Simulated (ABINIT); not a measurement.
Run report: CsLiCr₂Te₂S₃, projected density-of-states run (part 1 of 3)

CsLiCr₂Te₂S₃ (P3m1, 9 atoms in the cell), computed with Kohn-Sham DFT of a periodic cell, PBE, unnamed-code PAW PBE generated set soft_1, frozen core, spin-polarised (ABINIT 10.8.3).

The structure was built on a prototype by a generator; it need not be a known phase.

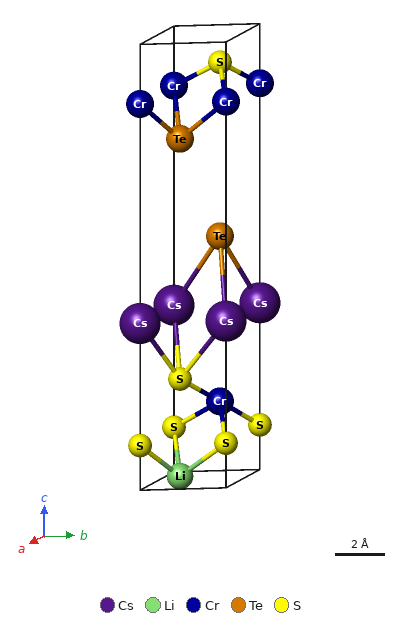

**Figure 1.** The structure (ball-and-stick view of the cell of the calculation, seen slightly off an axis).

The input
```
ndtset 2

pp_dirpath "./"
pseudos "Cs.GGA_PBE-dft_soft_1.xml, Li.GGA_PBE-dft_soft_1.xml, Cr.GGA_PBE-dft_soft_1.xml, Te.GGA_PBE-dft_soft_1.xml, S.GGA_PBE-dft_soft_1.xml"

acell 3.60358 3.6035784199 19.06651 Angstrom
rprim
     1.0000000000     0.0000000000     0.0000000000
    -0.5000002192     0.8660252772     0.0000000000
     0.0000000000     0.0000000000     1.0000000000
ntypat 5
znucl 55 3 24 52 16
natom 9
typat 1 2 3 3 4 4 5 5 5
xred
     0.0000000000     0.0000000000     0.3739900000
     0.6666700000     0.3333300000     0.0160700000
     0.0000000000     0.0000000000     0.8663700000
     0.3333300000     0.6666700000     0.1683300000
     0.3333300000     0.6666700000     0.5389100000
     0.6666700000     0.3333300000     0.7727600000
     0.0000000000     0.0000000000     0.1003000000
     0.3333300000     0.6666700000     0.9292000000
     0.6666700000     0.3333300000     0.2340800000

ecut 15.4
pawecutdg 30.8
pawxcdev 0
pawovlp 30

ixc 11

occopt 3
tsmear 0.05 eV

nsppol 2
spinat
     0.0000000000     0.0000000000     0.0000000000
     0.0000000000     0.0000000000     0.0000000000
     0.0000000000     0.0000000000     3.0000000000
     0.0000000000     0.0000000000     3.0000000000
     0.0000000000     0.0000000000     0.0000000000
     0.0000000000     0.0000000000     0.0000000000
     0.0000000000     0.0000000000     0.0000000000
     0.0000000000     0.0000000000     0.0000000000
     0.0000000000     0.0000000000     0.0000000000

nstep 100

iomode 3
prtwf 0
prteig 0
prtebands 0
enunit 1
prtden1 1

kptopt1 1
ngkpt1 4 4 1
nshiftk1 1
shiftk1 0.0 0.0 0.0
nband1 56
tolvrs1 1.0e-9

iscf2 -3
getden2 1
nband2 60
nbdbuf2 4
tolwfr2 1.0e-10
kptopt2 1
ngkpt2 6 6 1
nshiftk2 1
shiftk2 0.0 0.0 0.0
prtdos2 3
dosdeltae2 0.02 eV
natsph 9
iatsph 1 2 3 4 5 6 7 8 9
```

Launch command:
```bash
mpirun --bind-to none -np 4 abinit run.abi > log 2>&1
```

The program's output
```
.Version 10.8.3 of ABINIT
 DATASET    1 : space group P3 m 1 (#156); Bravais hP (primitive hexag.)
================================================================================
 Values of the parameters that define the memory need for DATASET  1.
     intxc =       0    ionmov =       0      iscf =      17    lmnmax =      33
     lnmax =       9     mgfft =     128  mpssoang =       4    mqgrid =    9002
     natom =       9  nloc_mem =       2    nspden =       2   nspinor =       1
    nsppol =       2      nsym =       6    n1xccc =       1    ntypat =       5
    occopt =       3   xclevel =       2
       mpw =        4206          nfft =       93312          nkpt =           4
Pmy_natom=         3
 PAW method is used; the additional fine FFT grid is defined by:
   mgfftf=       192    nfftf =    248832
================================================================================
================================================================================

 DATASET    2 : space group P3 m 1 (#156); Bravais hP (primitive hexag.)
================================================================================
 Values of the parameters that define the memory need for DATASET  2.
     intxc =       0    ionmov =       0      iscf =      -3    lmnmax =      33
     lnmax =       9     mgfft =     128  mpssoang =       4    mqgrid =    9002
     natom =       9  nloc_mem =       2    nspden =       2   nspinor =       1
    nsppol =       2      nsym =       6    n1xccc =       1    ntypat =       5
    occopt =       3   xclevel =       2
       mpw =        4242          nfft =       93312          nkpt =           7
Pmy_natom=         3
 PAW method is used; the additional fine FFT grid is defined by:
   mgfftf=       192    nfftf =    248832
================================================================================
================================================================================

--------------------------------------------------------------------------------
------------- Echo of variables that govern the present computation ------------
--------------------------------------------------------------------------------
 -outvars: echo values of preprocessed input variables --------
            acell      6.8097777799E+00  6.8097777799E+00  3.6030482077E+01 Bohr
              amu      1.32905430E+02  6.94100000E+00  5.19961000E+01
                       1.27600000E+02  3.20660000E+01
        dosdeltae1     0.00000000E+00 Hartree
        dosdeltae2     7.34986444E-04 Hartree
             ecut      1.54000000E+01 Hartree
           enunit           1
           getden1          0
           getden2          1
           iatsph2       1    2    3    4    5    6    7    8    9
             iscf1         17
             iscf2         -3
              ixc          11
           jdtset        1    2
         kptrlatt1       4    0    0      0    4    0      0    0    1
         kptrlatt2       6    0    0      0    6    0      0    0    1
          kptrlen1     2.72391111E+01
          kptrlen2     3.60304821E+01
            natom           9
           natsph2       9
            nband1         56
            nband2         60
           nbdbuf1          0
           nbdbuf2          4
           ndtset           2
            ngfft          27      27     128
          ngfftdg          36      36     192
             nkpt1          4
             nkpt2          7
           nspden           2
           nsppol           2
            nstep         100
             nsym           6
           ntypat           5
           occopt           3
        pawecutdg      3.08000000E+01 Hartree
          pawovlp      3.0000000000E+01
         pawxcdev           0
           prtdos1          0
           prtdos2          3
        prtebands           0
           prteig           0
            prtwf           0
            rprim      1.0000000000E+00 -2.5319497500E-07  0.0000000000E+00
                      -4.9999978073E-01  8.6602553038E-01  0.0000000000E+00
                       0.0000000000E+00  0.0000000000E+00  1.0000000000E+00
          spgroup         156
           spinat      0.0000000000E+00  0.0000000000E+00  0.0000000000E+00
                       0.0000000000E+00  0.0000000000E+00  0.0000000000E+00
                       0.0000000000E+00  0.0000000000E+00  3.0000000000E+00
                       0.0000000000E+00  0.0000000000E+00  3.0000000000E+00
                       0.0000000000E+00  0.0000000000E+00  0.0000000000E+00
                       0.0000000000E+00  0.0000000000E+00  0.0000000000E+00
                       0.0000000000E+00  0.0000000000E+00  0.0000000000E+00
                       0.0000000000E+00  0.0000000000E+00  0.0000000000E+00
                       0.0000000000E+00  0.0000000000E+00  0.0000000000E+00
           tolvrs1     1.00000000E-09
           tolvrs2     0.00000000E+00
           tolwfr1     0.00000000E+00
           tolwfr2     1.00000000E-10
           tsmear      1.83746611E-03 Hartree
            typat      1  2  3  3  4  4  5  5  5
           useylm           1
           xangst      0.0000000000E+00  0.0000000000E+00  7.1306840749E+00
                       1.8017898684E+00  1.0402632573E+00  3.0639881570E-01
                       0.0000000000E+00  0.0000000000E+00  1.6518652269E+01
                       5.2677908983E-07  2.0805274269E+00  3.2094656283E+00
                       5.2677908983E-07  2.0805274269E+00  1.0275132904E+01
                       1.8017898684E+00  1.0402632573E+00  1.4733836268E+01
                       0.0000000000E+00  0.0000000000E+00  1.9123709530E+00
                       5.2677908983E-07  2.0805274269E+00  1.7716601092E+01
                       1.8017898684E+00  1.0402632573E+00  4.4630886608E+00
            xcart      0.0000000000E+00  0.0000000000E+00  1.3475039992E+01
                       3.4048893877E+00  1.9658126551E+00  5.7900984698E-01
                       0.0000000000E+00  0.0000000000E+00  3.1215728757E+01
                       9.9546820863E-07  3.9316270343E+00  6.0650110480E+00
                       9.9546820863E-07  3.9316270343E+00  1.9417187096E+01
                       3.4048893877E+00  1.9658126551E+00  2.7842915330E+01
                       0.0000000000E+00  0.0000000000E+00  3.6138573523E+00
                       9.9546820863E-07  3.9316270343E+00  3.3479523946E+01
                       3.4048893877E+00  1.9658126551E+00  8.4340152446E+00
             xred      0.0000000000E+00  0.0000000000E+00  3.7399000000E-01
                       6.6666666667E-01  3.3333333333E-01  1.6070000000E-02
                       0.0000000000E+00  0.0000000000E+00  8.6637000000E-01
                       3.3333333333E-01  6.6666666667E-01  1.6833000000E-01
                       3.3333333333E-01  6.6666666667E-01  5.3891000000E-01
                       6.6666666667E-01  3.3333333333E-01  7.7276000000E-01
                       0.0000000000E+00  0.0000000000E+00  1.0030000000E-01
                       3.3333333333E-01  6.6666666667E-01  9.2920000000E-01
                       6.6666666667E-01  3.3333333333E-01  2.3408000000E-01
            znucl       55.00000    3.00000   24.00000   52.00000   16.00000

================================================================================

 chkinp: Checking input parameters for consistency, jdtset=   1.

 chkinp: Checking input parameters for consistency, jdtset=   2.

================================================================================
== DATASET  1 ==================================================================

--- !DatasetInfo
iteration_state: {dtset: 1, }
dimensions: {natom: 9, nkpt: 4, mband: 56, nsppol: 2, nspinor: 1, nspden: 2, mpw: 4206, }
cutoff_energies: {ecut:  15.4, pawecutdg:  30.8, }
electrons: {nelect:   9.00000000E+01, charge:   0.00000000E+00, occopt:   3.00000000E+00, tsmear:   1.83746611E-03, }
meta: {optdriver: 0, ionmov: 0, optcell: 0, iscf: 17, paral_kgb: 0, }
...

 Exchange-correlation functional for the present dataset will be:
  GGA: Perdew-Burke-Ernzerhof functional - ixc=11
  J.P.Perdew, K.Burke, M.Ernzerhof, PRL 77, 3865 (1996)

 Real(R)+Recip(G) space primitive vectors, cartesian coordinates (Bohr,Bohr^-1):
 R(1)=  6.8097778 -0.0000017  0.0000000  G(1)=  0.1468477  0.0847825  0.0000000
 R(2)= -3.4048874  5.8974414  0.0000000  G(2)=  0.0000000  0.1695651  0.0000000
 R(3)=  0.0000000  0.0000000 36.0304821  G(3)=  0.0000000  0.0000000  0.0277543
 Unit cell volume ucvol=  1.4469935E+03 bohr^3
 Angles (23,13,12)=  9.00000000E+01  9.00000000E+01  1.20000000E+02 degrees

 Coarse grid specifications (used for wave-functions):

 getcut: wavevector=  0.0000  0.0000  0.0000  ngfft=  27  27 128
         ecut(hartree)=     15.400   => boxcut(ratio)=   2.01101

 Fine grid specifications (used for densities):

 getcut: wavevector=  0.0000  0.0000  0.0000  ngfft=  36  36 192
         ecut(hartree)=     30.800   => boxcut(ratio)=   2.11607

--- Pseudopotential description ------------------------------------------------
- pspini: atom type   1  psp file is ./Cs.GGA_PBE-dft_soft_1.xml
 Pseudopotential format is: paw10
 basis_size (lnmax)=  9 (lmn_size= 33), orbitals=   0   0   0   1   1   2   2   3   3
 Spheres core radius: rc_sph= 2.63805767
 Shapefunction is NUMERIC type: directly read from atomic data file
 Radius for shape functions =  2.63805767
 Compensation charge density is not taken into account in XC energy/potential

- pspini: atom type   2  psp file is ./Li.GGA_PBE-dft_soft_1.xml
 Pseudopotential format is: paw10
 basis_size (lnmax)=  6 (lmn_size= 14), orbitals=   0   0   0   1   1   2
 Spheres core radius: rc_sph= 2.63805767
 Shapefunction is NUMERIC type: directly read from atomic data file
 Radius for shape functions =  2.63805767
 Compensation charge density is not taken into account in XC energy/potential

- pspini: atom type   3  psp file is ./Cr.GGA_PBE-dft_soft_1.xml
 Pseudopotential format is: paw10
 basis_size (lnmax)=  9 (lmn_size= 31), orbitals=   0   0   0   1   1   2   2   2   3
 Spheres core radius: rc_sph= 2.63805767
 Shapefunction is NUMERIC type: directly read from atomic data file
 Radius for shape functions =  2.63805767
 Compensation charge density is not taken into account in XC energy/potential

- pspini: atom type   4  psp file is ./Te.GGA_PBE-dft_soft_1.xml
 Pseudopotential format is: paw10
 basis_size (lnmax)=  7 (lmn_size= 25), orbitals=   0   0   1   1   2   2   3
 Spheres core radius: rc_sph= 2.63805767
 Shapefunction is NUMERIC type: directly read from atomic data file
 Radius for shape functions =  2.63805767
 Compensation charge density is not taken into account in XC energy/potential

- pspini: atom type   5  psp file is ./S.GGA_PBE-dft_soft_1.xml
 Pseudopotential format is: paw10
 basis_size (lnmax)=  5 (lmn_size= 13), orbitals=   0   0   1   1   2
 Spheres core radius: rc_sph= 2.49065903
 Shapefunction is NUMERIC type: directly read from atomic data file
 Radius for shape functions =  2.49065903
 Compensation charge density is not taken into account in XC energy/potential

   2.26889793E+04                                ecore*ucvol(ha*bohr**3)
--------------------------------------------------------------------------------

================================================================================

--- !BeginCycle
iteration_state: {dtset: 1, }
solver: {iscf: 17, nstep: 100, nline: 4, wfoptalg: 10, }
tolerances: {tolvrs: 1.00E-09, }
...
```

Cost: the ABINIT run behind this (9 atoms in its input) took 13 min of wall time on 4 MPI ranks of Intel Xeon Platinum 8375C (Ice Lake). The host was shared with other jobs, which can slow a run.
